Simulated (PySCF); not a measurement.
**C2H3F3O (SMILES OCC(F)(F)F): density, localisation and related maps**

Input file:

```
{"job": {"kind": "sp", "xc": "PBE0", "basis": "def2-TZVP", "d3": "d3bj", "grid": 2}, "charge": 0, "multiplicity": 1}
O     -0.222043     1.164775     1.086124
C      0.559734     0.328986     0.302256
C     -0.272669    -0.703840    -0.427461
F     -1.206503    -0.095934    -1.178830
F      0.489757    -1.438740    -1.238105
F     -0.906235    -1.526226     0.403233
H     -0.834145     1.633325     0.507123
H      1.260758    -0.206486     0.958988
H      1.156584     0.860929    -0.463822
```

Run with:

```sh
OMP_NUM_THREADS=1 python redox_run.py task.json out
```

Geometry: PBE0-D3(BJ)/def2-SVP.

Method: DFT single point, gas phase, functional PBE0 in PySCF.

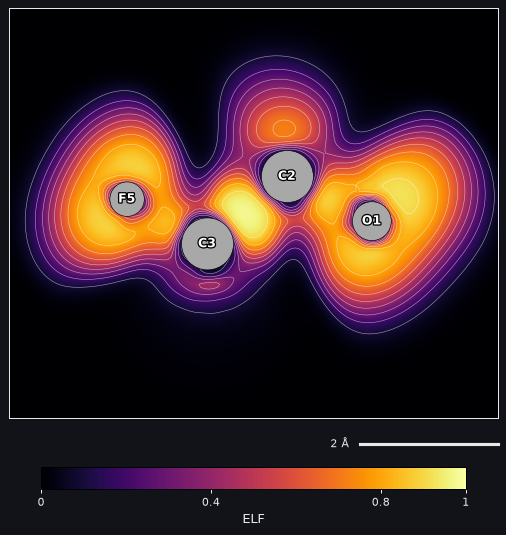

Figure 1. ELF on the plane of atoms C2, C3 and F5. Grey discs cover the atomic cores.

Q: Interpret the plot.

A:
- The plane passes through O, C and F nuclei.
- C–F (1.33 Å): the ELF peaks at about 0.85 between the atoms: a shared but strongly polarised pair.
- C–O (1.39 Å): the ELF peaks at about 0.90 between the atoms; a shared but strongly polarised pair.
- C–C (1.51 Å): the ELF peaks at about 1 between the atoms: a shared electron pair.
- The ELF also peaks beside F5 and O1, away from the bonds: lone-pair regions.

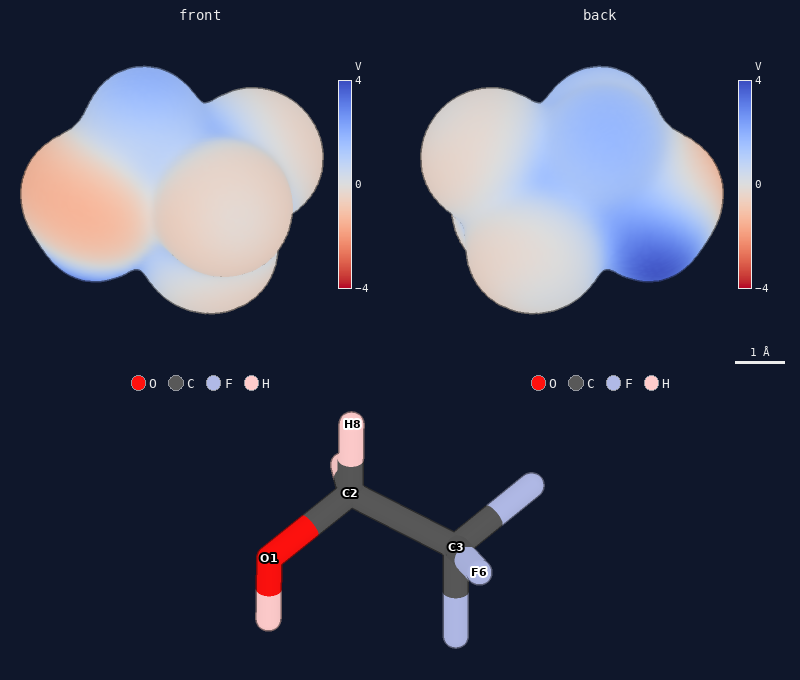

Figure 2. The molecular electrostatic potential painted on the density surface at 0.004 e/bohr³, seen from the front and from behind; red is negative and blue positive. The bare structure is drawn below in the same view.

Q: Which sites attract a positive test charge, and which a negative one?

A: A positive charge is drawn to the negative regions and a negative charge to the positive ones. The most negative region (about −1.4 V) lies over O1, the most positive (about +3.6 V) over H7. O1 is the likeliest acceptor of a hydrogen bond.

Q: What dipole moment does the calculation give?

A: Its dipole moment is 1.63 D.

Time and hardware: the PySCF run behind this (9 atoms in its input) needed 10 s (wall time) on one thread of Arm Neoverse V1, with a peak memory of 0.63 GiB. The host was shared with other jobs.
